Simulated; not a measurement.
# How fast a defect catches a hole: V_Si in SiO₂

A Si vacancy (V_Si) in SiO₂ (P4₂/mnm), in a supercell of 96 atoms. It takes up a hole and goes from charge −1 to 0, without light: the energy goes into the lattice (PBEsol curves).

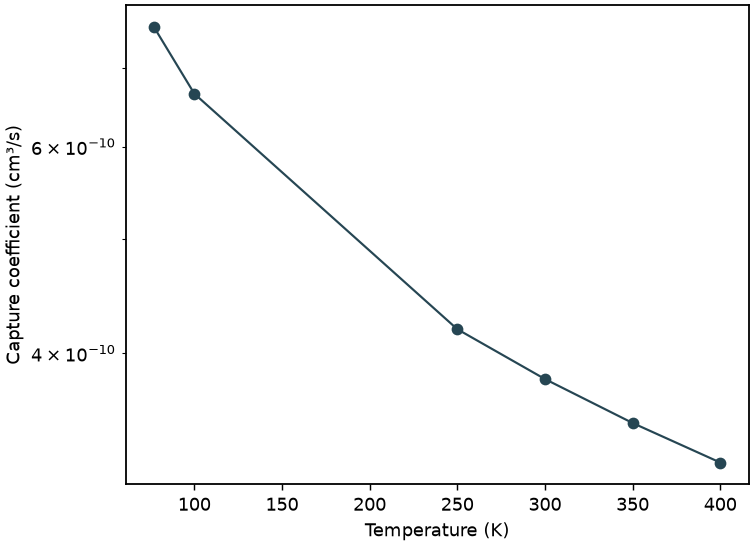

At 300 K the coefficient is 3.8 × 10⁻¹⁰ cm³/s. With 1 × 10¹⁵ such defects per cm³ a free hole would last about 2.6 × 10⁻⁶ s if nothing else caught it; capture with light isn't counted. From 77 to 400 K it changes by a factor of 2.4, downwards. Only one effective coordinate of the defect is counted, no long-range polar vibration of the host. In PBEsol each capture sets 0.08 eV free, which goes into vibrations; as the gap is too small there, the true figure may well be larger. Such rates depend exponentially on the curves, so errors of a power of ten or more are common, and a semilocal functional misplaces the level.

Unless a measurement is named, the values are calculated.

Measured cost of this study's runs, whether or not they are used above, all on 4 threads of Arm Neoverse V1, shared host:

| run | level | formula | atoms | charge | k-mesh | cutoff | runs | wall time |
| --- | --- | --- | --- | --- | --- | --- | --- | --- |
| relaxation of atoms | PBEsol, spin-polarised | Si31O64 | 95 | -1 to 0 | 1×1×1 | 420 eV | 3 | 2.2 to 4.6 min each |
| relaxation of atoms | PBEsol | Si31O64 | 95 | 0 | 1×1×1 | 420 eV | 1 | 56 s |
| relaxation of atoms | PBEsol | SiO2 | 12 | 0 | 2×2×2 | 420 eV | 1 | 1.4 s |
| SCF and fields at the nuclei, from a saved state | PBEsol, spin-polarised | Si31O64 | 95 | -1 to 0 | 1×1×1 | 420 eV | 3 | 20 to 36 s each |
| SCF, from a saved state | PBEsol | Si31O64 | 95 | 0 | 1×1×1 | 420 eV | 3 | 13 to 15 s each |
| SCF | PBEsol | SiO2 | 12 | 0 | 2×2×2 | 420 eV | 1 | 0.63 s |
| SCF and bands | PBEsol | SiO2 | 6 | 0 | 7×7×10 | 420 eV | 2 | 2.1 s each |
| SCF, from a saved state | PBEsol, spin-polarised | Si31O64 | 95 | -1 to 0 | 1×1×1 | 420 eV to 820 eV | 22 | 10 to 91 s each |
| SCF | PBEsol, spin-polarised | Si31O64 | 95 | 0 | 1×1×1 | 820 eV | 1 | 86 s |
| SCF and states at listed k-points, from a saved state | PBEsol | SiO2 | 6 | 0 | 7×7×10 | 420 eV | 1 | 0.84 s |
| capture-carriers (post-processing) | PBEsol | Si31O64 | 95 | 0 | – | – | 1 | 0.48 s |

Each time is that of one step. Some steps read the files of earlier runs, which need not all be listed here.
